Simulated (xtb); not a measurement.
# Energy and gradient calculation, with input and output: B$_{3}$NH$_{7}$ (charge −1)

- system: B$_{3}$NH$_{7}$, charge −1, SMILES B[BH2-]NB
- method: GFN1-xTB (xtb 6.7.1)

The geometry comes from this level: GFN2-xTB.

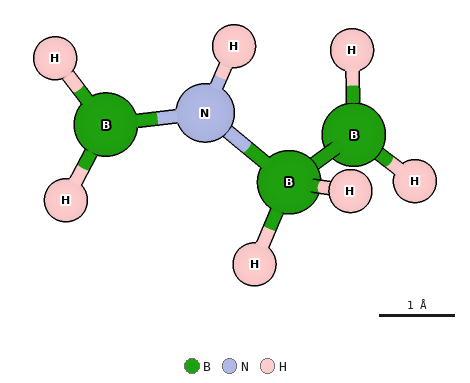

Figure 1. The structure (ball-and-stick view, seen at a tilt). Bond lengths as drawn: B–B 1.68 Å, B–H 1.19 to 1.25 Å, B–N 1.36 to 1.57 Å and H–N 1.01 Å.

Results in brief

```tsv
quantity	value
outcome	converged
electrons treated	22
total energy	−11.361765 hartree
dispersion energy	−0.002817 hartree
basis functions	30
largest force	0.942 eV/Å
HOMO	−5.10 eV
LUMO	−1.81 eV
hardware	1 thread of Intel Xeon @ 2.90GHz (Ice Lake), 16 GiB of memory available, shared host
peak memory	0.07 GiB
```

Input (struc.tmol)
```
$coord
     -1.818748011385      3.154708792450      0.318494441044  b
     -0.214842963109      0.918879328099     -1.262903969087  b
      1.196404506762     -1.021812710108      0.471845716058  n
      1.100595392243     -3.581201081517      0.681340754234  b
     -3.159263032411      4.652656896919     -0.714807803901  h
     -1.628017953626      3.614233494176      2.526941773850  h
      1.449816780074      2.092248073402     -2.441960790025  h
     -1.426535354219     -0.244322690653     -2.834872645857  h
      2.346737490605     -0.089270662127      1.682045223529  h
      2.362516703746     -4.676051706341      2.228799683167  h
     -0.208663558681     -4.820067734299     -0.654941280273  h
$end
```

Run as:
```bash
xtb struc.tmol --gfn 1 -c -1 --json --grad -P 1 | tee struc.out
```

What the program printed
```
* xtb version 6.7.1
   ID    Z sym.   atoms
    1    5 b      1, 2, 4
    2    7 n      3
    3    1 h      5-11

           -------------------------------------------------
          |                Calculation Setup                |
           -------------------------------------------------

          program call               : xtb struc.tmol --gfn 1 -c -1 --json --grad -P 1
          coordinate file            : struc.tmol
          omp threads                :                     1

           -------------------------------------------------
          |                 G F N 1 - x T B                 |
           -------------------------------------------------

      * Hamiltonian:
        H0-scaling (s, p, d)           1.850000    2.250000    2.000000
        zeta-weighting                 0.000000
      * Dispersion:
        s8                             2.400000
        a1                             0.630000
        a2                             5.000000
        s9                             0.000000
      * Repulsion:
        kExp                           1.500000
        rExp                           1.000000
      * Coulomb:
        alpha                          2.000000
        third order                    atomic
        anisotropic                    false
      * Halogen bond correction:
        rad-scale                      1.300000
        damping                        0.440000

          ...................................................
          :                      SETUP                      :
          :.................................................:
          :  # basis functions                  30          :
          :  # atomic orbitals                  30          :
          :  # shells                           22          :
          :  # electrons                        22          :
          :  # halogen bonds                     0          :
          :  max. iterations                   250          :
          :  Hamiltonian                  GFN1-xTB          :
          :  restarted?                      false          :
          :  GBSA solvation                  false          :
          :  PC potential                    false          :
          :  electronic temp.          300.0000000     K    :
          :  accuracy                    1.0000000          :
          :  -> integral cutoff          0.2500000E+02      :
          :  -> integral neglect         0.1000000E-07      :
          :  -> SCF convergence          0.1000000E-05 Eh   :
          :  -> wf. convergence          0.2000000E-04 e    :
          :  Broyden damping             0.4000000          :
          :  net charge                         -1          :
          :  unpaired electrons                  0          :
          ...................................................

 iter      E             dE          RMSdq      gap      omega  full diag
   1    -11.4639744 -0.114640E+02  0.870E+00    2.88       0.0  T
   2    -11.4876255 -0.236510E-01  0.520E+00    3.38       1.0  T
   3    -11.4888338 -0.120830E-02  0.119E+00    3.14       1.0  T
   4    -11.4922773 -0.344350E-02  0.418E-01    3.25       1.0  T
   5    -11.4927397 -0.462473E-03  0.545E-02    3.31       1.0  T
   6    -11.4927545 -0.147940E-04  0.150E-02    3.29       2.0  T
   7    -11.4927552 -0.666591E-06  0.180E-03    3.29      16.7  T
   8    -11.4927552 -0.139231E-07  0.365E-04    3.29      82.5  T
   9    -11.4927552 -0.417431E-09  0.670E-05    3.29     449.7  T
  10    -11.4927552 -0.243663E-10  0.235E-05    3.29    1282.7  T

   *** convergence criteria satisfied after 10 iterations ***

         #    Occupation            Energy/Eh            Energy/eV
      -------------------------------------------------------------
         1        2.0000           -0.5311013             -14.4520
       ...           ...                  ...                  ...
         5        2.0000           -0.3021206              -8.2211
         6        2.0000           -0.2710564              -7.3758
         7        2.0000           -0.2534709              -6.8973
         8        2.0000           -0.2452142              -6.6726
         9        2.0000           -0.2292847              -6.2392
        10        2.0000           -0.2150217              -5.8510
        11        2.0000           -0.1875518              -5.1035 (HOMO)
        12                         -0.0666840              -1.8146 (LUMO)
        13                         -0.0018933              -0.0515
        14                          0.1023875               2.7861
        15                          0.1132793               3.0825
        16                          0.1172502               3.1905
       ...                                ...                  ...
        30                          0.8209372              22.3388
      -------------------------------------------------------------
                  HL-Gap            0.1208679 Eh            3.2890 eV
             Fermi-level           -0.1271179 Eh           -3.4591 eV

 SCC (total)                   0 d,  0 h,  0 min,  0.006 sec
 SCC setup                      ...        0 min,  0.000 sec (  1.092%)
 Dispersion                     ...        0 min,  0.000 sec (  0.560%)
 classical contributions        ...        0 min,  0.000 sec (  0.246%)
 integral evaluation            ...        0 min,  0.002 sec ( 25.342%)
 iterations                     ...        0 min,  0.002 sec ( 25.417%)
 molecular gradient             ...        0 min,  0.003 sec ( 45.820%)
 printout                       ...        0 min,  0.000 sec (  1.395%)

         :::::::::::::::::::::::::::::::::::::::::::::::::::::
         ::                     SUMMARY                     ::
         :::::::::::::::::::::::::::::::::::::::::::::::::::::
         :: total energy             -11.361765116693 Eh    ::
         :: gradient norm              0.028497666030 Eh/a0 ::
         :: HOMO-LUMO gap              3.288982115098 eV    ::
         ::.................................................::
         :: SCC energy               -11.492755224377 Eh    ::
         :: -> electrostatic           0.121951270547 Eh    ::
         :: repulsion energy           0.133807585308 Eh    ::
         :: dispersion energy         -0.002817477624 Eh    ::
         :: halogen bond corr.         0.000000000000 Eh    ::
         :: add. restraining           0.000000000000 Eh    ::
         :: total charge              -1.000000000000 e     ::
         :::::::::::::::::::::::::::::::::::::::::::::::::::::

           -------------------------------------------------
          |                Property Printout                |
           -------------------------------------------------

    * Orbital Energies and Occupations

         #    Occupation            Energy/Eh            Energy/eV
      -------------------------------------------------------------
         1        2.0000           -0.5311013             -14.4520
         2        2.0000           -0.3699367             -10.0665
         3        2.0000           -0.3587497              -9.7621
         4        2.0000           -0.3411259              -9.2825
         5        2.0000           -0.3021206              -8.2211
         6        2.0000           -0.2710564              -7.3758
         7        2.0000           -0.2534709              -6.8973
         8        2.0000           -0.2452142              -6.6726
         9        2.0000           -0.2292847              -6.2392
        10        2.0000           -0.2150217              -5.8510
        11        2.0000           -0.1875518              -5.1035 (HOMO)
        12                         -0.0666840              -1.8146 (LUMO)
        13                         -0.0018933              -0.0515
        14                          0.1023875               2.7861
        15                          0.1132793               3.0825
        16                          0.1172502               3.1905
        17                          0.1378254               3.7504
        18                          0.1435764               3.9069
        19                          0.1556835               4.2364
        20                          0.1790392               4.8719
        21                          0.2981760               8.1138
        22                          0.3892520              10.5921
       ...                                ...                  ...
        30                          0.8209372              22.3388
      -------------------------------------------------------------
                  HL-Gap            0.1208679 Eh            3.2890 eV
             Fermi-level           -0.1271179 Eh           -3.4591 eV

  Mulliken/CM5 charges         n(s)   n(p)   n(d)
     1b     0.05015 -0.15970   1.107  1.843  0.000
     2b    -0.02819 -0.22422   0.891  2.137  0.000
     3n    -0.38878 -0.61812   1.469  3.920  0.000
     4b     0.13624 -0.07018   0.905  1.959  0.000
     5h    -0.15392 -0.05077   1.154  0.000  0.000
     6h    -0.15177 -0.04843   1.152  0.000  0.000
     7h    -0.14276 -0.04015   1.143  0.000  0.000
     8h    -0.14684 -0.03868   1.147  0.000  0.000
     9h     0.15047  0.35696   0.850  0.000  0.000
    10h    -0.17610 -0.06985   1.176  0.000  0.000
    11h    -0.14850 -0.03687   1.149  0.000  0.000

Wiberg/Mayer (AO) data.
largest (>0.10) Wiberg bond orders for each atom

 ---------------------------------------------------------------------------
     #   Z sym  total        # sym  WBO       # sym  WBO       # sym  WBO
 ---------------------------------------------------------------------------
     1   5 b    3.141 --     2 b    1.056     5 h    0.959     6 h    0.957
                             7 h    0.101
     2   5 b    3.693 --     1 b    1.056     8 h    0.917     7 h    0.858
                             3 n    0.810
     3   7 n    3.399 --     4 b    1.614     9 h    0.953     2 b    0.810
     4   5 b    3.569 --     3 n    1.614    11 h    0.956    10 h    0.941
     5   1 h    0.988 --     1 b    0.959
     6   1 h    0.987 --     1 b    0.957
     7   1 h    0.986 --     2 b    0.858     1 b    0.101
     8   1 h    0.980 --     2 b    0.917
     9   1 h    0.996 --     3 n    0.953
    10   1 h    0.980 --     4 b    0.941
    11   1 h    0.989 --     4 b    0.956
 ---------------------------------------------------------------------------

Topologies differ in total number of bonds
Writing topology from bond orders to xtbtopo.mol

 dipole moment from electron density (au)
     X       Y       Z
   0.4886   0.2130   0.7443  total (Debye):    2.327

           -------------------------------------------------
          | TOTAL ENERGY              -11.361765116693 Eh   |
          | GRADIENT NORM               0.028497666030 Eh/α |
          | HOMO-LUMO GAP               3.288982115098 eV   |
           -------------------------------------------------

------------------------------------------------------------------------
------------------------------------------------------------------------
 total:
 *  cpu-time:     0 d,  0 h,  0 min,  0.012 sec
 * ratio c/w:     1.000 speedup
 SCF:
 *  cpu-time:     0 d,  0 h,  0 min,  0.006 sec
 * ratio c/w:     1.000 speedup
```

Standard error
```
normal termination of xtb
```

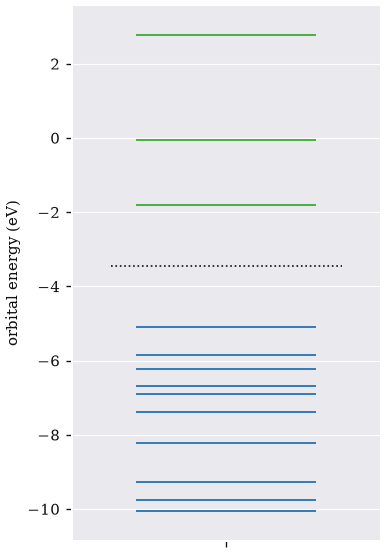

Figure 2. Orbital energies near the frontier; the dotted line parts filled from empty levels, and levels within 0.02 eV of each other stand side by side. Highest filled −5.10 eV, lowest empty −1.81 eV, 3.29 eV apart.

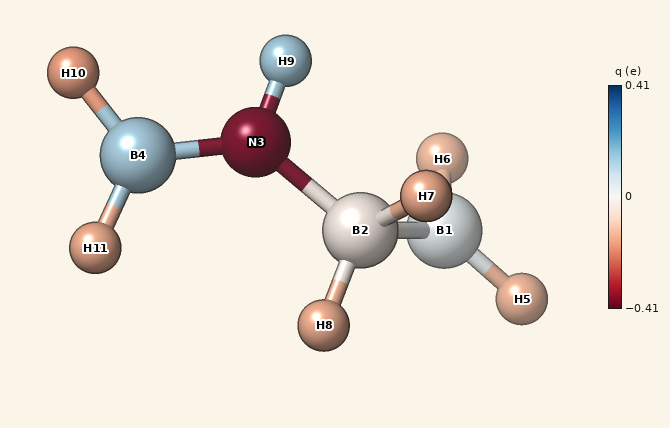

Figure 3. Mulliken charges, as the colour of each atom (ball-and-stick view, seen at a tilt; atoms are numbered from 1 in the order of the input). By element: B −0.03 to +0.14, N −0.39 and H −0.18 to +0.15 e.
